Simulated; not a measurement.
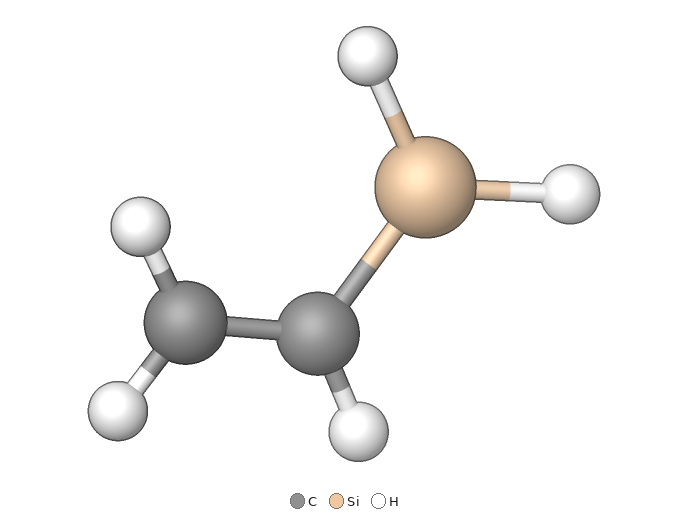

Every bond is drawn as one stick, whatever its order.

Charge +1, singlet. The computed structure is the end point of a PBE-D4/def2-SVP optimisation. No frequency run is at hand to confirm it as a minimum.

Describe the molecule.

It has 8 atoms: 2 carbon, 5 hydrogen and 1 silicon (C2H5Si(+)). The point group is Cs. All atoms lie on one plane. Coordination: 2 C trigonal planar; 1 Si trigonal planar.

Cost: the calculation behind this (8 atoms in its input) took 16 s (wall time) on 2 threads of Arm Neoverse V2. The host was shared, and the program was a development build.
